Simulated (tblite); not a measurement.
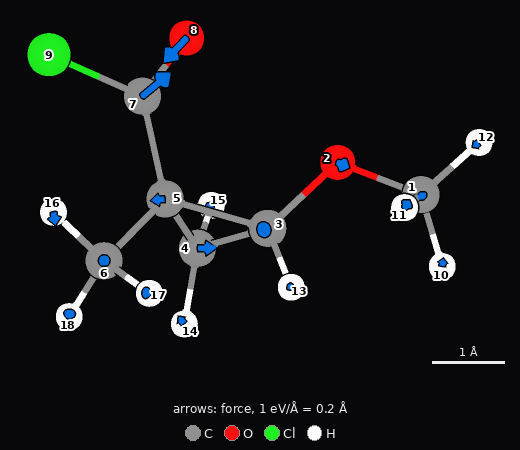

Starting geometry of C6H9ClO2 with the computed forces as blue arrows. Style: ball-and-stick. Shown face on.

These are results of tblite 0.8.0, GFN2-xTB geometry optimisation, gas phase, not measurements. 

Question: Is this structure relaxed? If not, where do the atoms go?

Answer: It isn't relaxed: the largest force vector, on C7, is 3.54 eV/Å. The final displacements have little in common with the starting forces (cosine between the two patterns 0.14). After 122 geometry steps the energy has fallen by 17.9 kcal/mol. The largest move after the best rigid fit is that of Cl9, 1.34 Å. By element the largest moves are Cl 1.34 Å, H 1.26 Å, O 0.64 Å, C 0.53 Å. Some distances before and after: C3–C4 1.535 → 1.481 Å, C7–O8 1.233 → 1.187 Å, C3–C5 1.506 → 1.550 Å, C7–Cl9 1.757 → 1.787 Å. Among the angles between lasting bonds that change: C1–O2–C3 106.4° → 114.0°, C3–C4–H14 113.7° → 119.2°, H10–C1–H11 103.4° → 109.0°. Among other motions, torsion angles change about O2–C3 by about 65°, C5–C6 by about 55°. The run took 0.92 s on 1 thread of AMD EPYC 9R45 96-Core Processor, with other jobs on the host.
